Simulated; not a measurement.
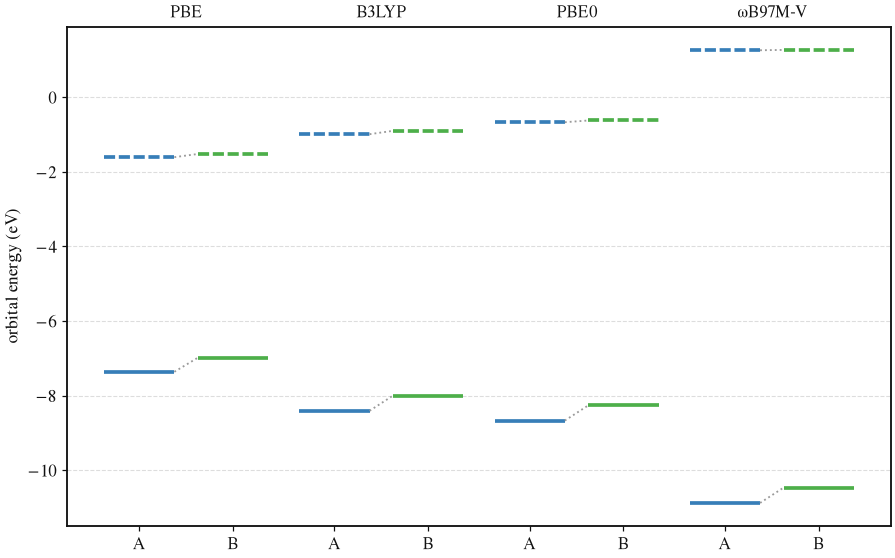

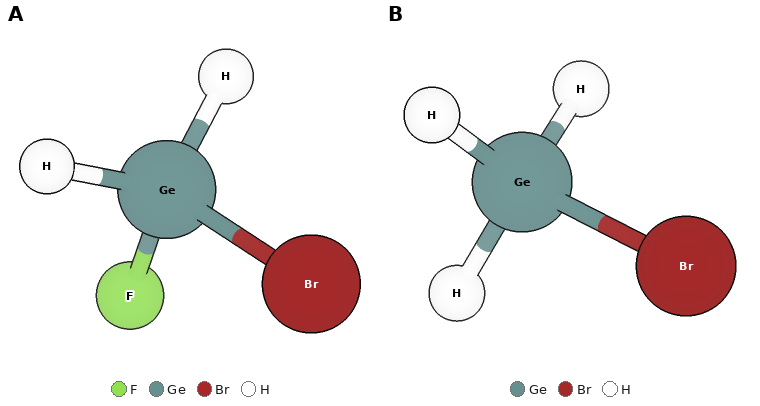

One change: A, GeH₂BrF (SMILES [F][GeH2][Br]), becomes B, GeH₃Br (SMILES [GeH3][Br]). F on Ge is replaced by H. HOMO (solid) and LUMO (dashed) computed in def2-TZVPP at PBE0-D4/def2-TZVP geometries, both minima by their frequencies, gas phase. Empty levels above zero depend strongly on the basis.

What does the change do to HOMO and LUMO?

PBE: the HOMO rises by 0.38 eV, the LUMO rises by 0.09 eV, and the separation goes from 5.75 to 5.46 eV. B3LYP: the HOMO rises by 0.41 eV, the LUMO rises by 0.09 eV, and the separation goes from 7.42 to 7.10 eV. PBE0: the HOMO rises by 0.41 eV, the LUMO rises by 0.05 eV, and the separation goes from 8.00 to 7.64 eV. ωB97M-V: the HOMO rises by 0.41 eV, the LUMO hardly moves, and the separation goes from 12.14 to 11.74 eV.

Do the functionals agree on the effect?

They agree on the direction for both levels; the HOMO shift lies between 0.38 and 0.41 eV and the LUMO shift between 0.01 and 0.09 eV, while the separations themselves differ by up to 6.4 eV between functionals.
